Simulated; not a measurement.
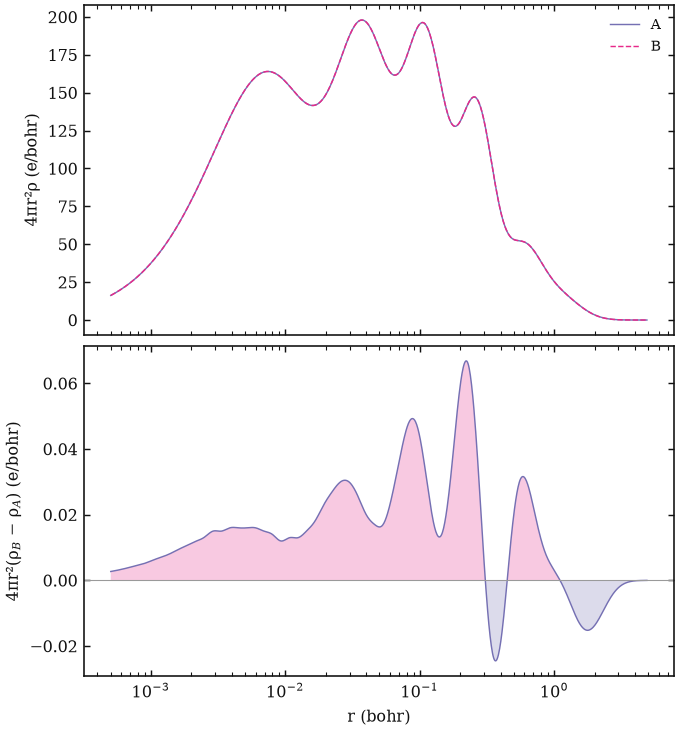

Fm⁴⁺ (Z = 100, 96 electrons) in [Rn] 5f10 (5f5/2: 6, 5f7/2: 4) was computed by two methods: Slater X-alpha with alpha = 0.815; Slater X-alpha with alpha = 0.824. Both runs are Dirac and spherical. Computed with the in-house radial solver.

The plot shows both radial densities and the radial density of run B less that of run A; on the logarithmic r axis, areas aren't charges.

A is Slater X-alpha with alpha = 0.815 and B is Slater X-alpha with alpha = 0.824.

> How do the two densities differ?

B holds 0.020 electrons more than A where the difference is positive (most at r = 0.22 bohr) and as many fewer where it is negative (most at r = 0.37 bohr), out of 96 electrons.

Cost: two timed runs behind this took 0.16 s of wall time each, on one thread (processor not recorded).
